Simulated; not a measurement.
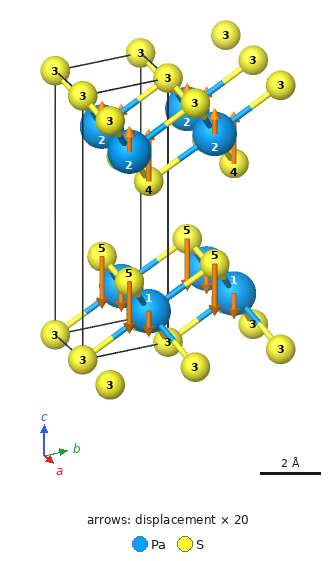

A relaxation of crystalline Pa₂S₃ (built on the La2O3 type) (coarse preliminary run). The starting structure is drawn; orange arrows show the displacements (the part carried along by the change of the cell is left out), 20 times their true length.

A ball-and-stick model of the cell of the calculation, repeated 2 × 2 × 1 with one cell outlined, seen slightly off an axis.

Case: volume 24.010 Å^3/atom.

Level of theory: DFT PBEsol, scalar-relativistic, plane waves, PAW.

The input:
```yaml
crystal:
  lattice:
    - [3.9193720235, 0.0, 0.0]
    - [-1.9596860117, 3.3942757392, 0.0]
    - [0.0, 0.0, 9.0239437927]
  atoms:
    - { symbol: Pa, position: [0.3333333333, 0.6666666667, 0.1709049698], spin: 0.05 }
    - { symbol: Pa, position: [0.6666666667, 0.3333333333, 0.8290950302], spin: 0.05 }
    - { symbol: S, position: [0.0, 0.0, 0.0] }
    - { symbol: S, position: [0.3333333333, 0.6666666667, 0.6633299328] }
    - { symbol: S, position: [0.6666666667, 0.3333333333, 0.3366700672] }
basis:
  ecutwfc: 420
  ecutrho_ratio: 4
kpoints:
  mp_grid: { grid: [6, 6, 4] }
hamiltonian:
  xc: pbesol
scf:
  occupations: { method: gaussian, width: 0.05 }
output:
  forces: true
  stress: true
  eigenvalues: true
  populations: true
magnetization:
  spin_polarized: true
relax:
  f_tol: 0.04
  max_steps: 40
  cell: { stress_tol: 0.4, fix: [volume] }
```

Describe the change and its energy.

Answer. The energy falls by 7.6 meV per atom in 2 accepted moves (4 points after the start). The largest force component goes from 0.38 to 0.0057 eV/Å. Pressure: −3.08 GPa at the start and −0.09 GPa at the end. The line search rejected the trial step at point 1 of the run. The SCF was repeated once at an unchanged geometry on a basis and grid sized afresh for the cell, which shifted the energy by less than 0.05 meV per atom at most. The largest moves relative to the cell, 0.090 Å, are those of S4 and S5. S4 goes along +c. Largest moves by element: S 0.090 Å, Pa 0.045 Å. The drawn cell changes at constant volume: a = b 3.919 → 3.880 Å (−1.0 %), c 9.024 → 9.209 Å (+2.0 %). Some distances before and after: Pa1–S5 2.713 → 2.686 Å, Pa1–S3 2.738 → 2.712 Å. The space group stays P-3m1 (No. 164). The program noted that the starting moments weren't kept. The run took about 2.9 core-minutes on a shared host.
